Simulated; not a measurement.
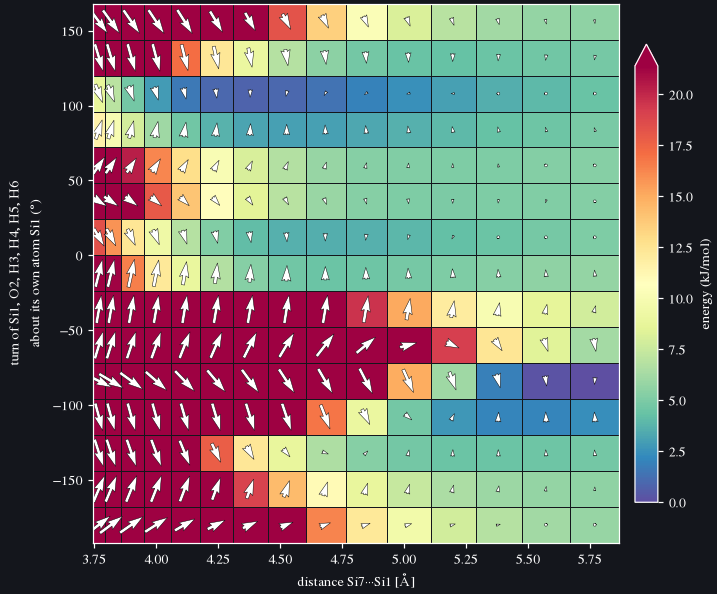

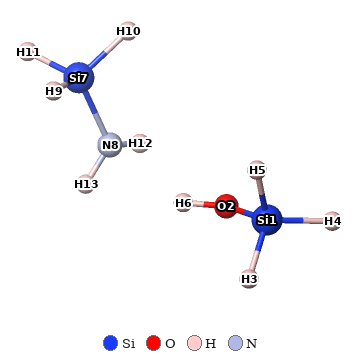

Energy landscape of the pair H₄OSi···H₅NSi. The turn is about an axis along (−0.85, −0.52, 0.10) in the frame of the relaxed pair, normal to the line between the partners. The first coordinate is: distance Si7···Si1; the second: turn of Si1, O2, H3, H4, H5, H6 about its own atom Si1. Grid: 15 × 15 points. Points are written as (first, second). Energies: kJ/mol, counted from the lowest grid point. Energies and slopes of some neighbouring points disagree (a jump in structure or state, or too coarse a mesh). The calculation used RHF/def2-SVPD.

Drawn: one coloured cell a grid point, arrows along the force (downhill), their lengths compressed, one colour for all values above the top of the scale. The second picture is the structure at the lowest point.

Describe this landscape.

The lowest grid point is at (5.770 Å, −84°). It lies on the edge of the grid, but the force there points inwards, so the minimum lies inside the range. Some other grid points that lie below all their computed neighbours, which need not make them true minima: (4.380 Å, 108°) (0.8 kJ/mol higher); (4.683 Å, 12°) (3.6 kJ/mol higher). The highest grid point, (3.770 Å, −84°), lies 1150 kJ/mol above the lowest.

Grid values (kJ/mol):

```tsv
second ↓, first →	3.770	3.819	3.901	4.001	4.116	4.243	4.380	4.527	4.683	4.847	5.018	5.197	5.381	5.573	5.770
156	109	97	79	62	47	35	25	18	13	10	8	7	6	6	6
132	45	39	31	23	17	12	9	7	5	5	4	4	4	5	5
108	9	7	5	3	2	1	1	1	1	2	2	3	4	4	4
84	12	10	8	6	5	4	3	3	3	3	4	4	4	5	5
60	27	24	20	16	13	10	8	7	6	5	5	5	5	5	5
36	31	28	23	18	14	11	8	7	6	5	5	5	5	5	5
12	18	16	12	9	7	5	4	4	4	4	4	4	4	5	5
−12	25	21	16	12	9	7	5	5	4	5	5	5	5	6	6
−36	174	157	131	105	82	62	47	35	26	20	15	12	10	9	8
−60	730	653	541	426	322	234	165	112	74	48	30	19	12	8	6
−84	1150	1006	796	591	414	276	175	105	59	31	15	6	2	0	0
−108	427	363	276	196	132	85	52	30	17	9	5	3	2	2	2
−132	71	61	48	35	25	18	12	9	7	5	5	4	4	5	5
−156	70	63	53	42	33	25	19	14	11	9	7	6	6	6	6
−180	120	108	90	72	55	41	31	22	16	12	10	8	7	6	6
```

Each point was launched as `dft run input.yaml --threads 1 --pin off --max-ram 2560MiB --backend cpu --events-out ev --progress --plain --runs-dir out`. The whole map (225 points run) took 20 min on 1 thread of Intel(R) Xeon(R) 6975P-C (Granite Rapids) (shared host).
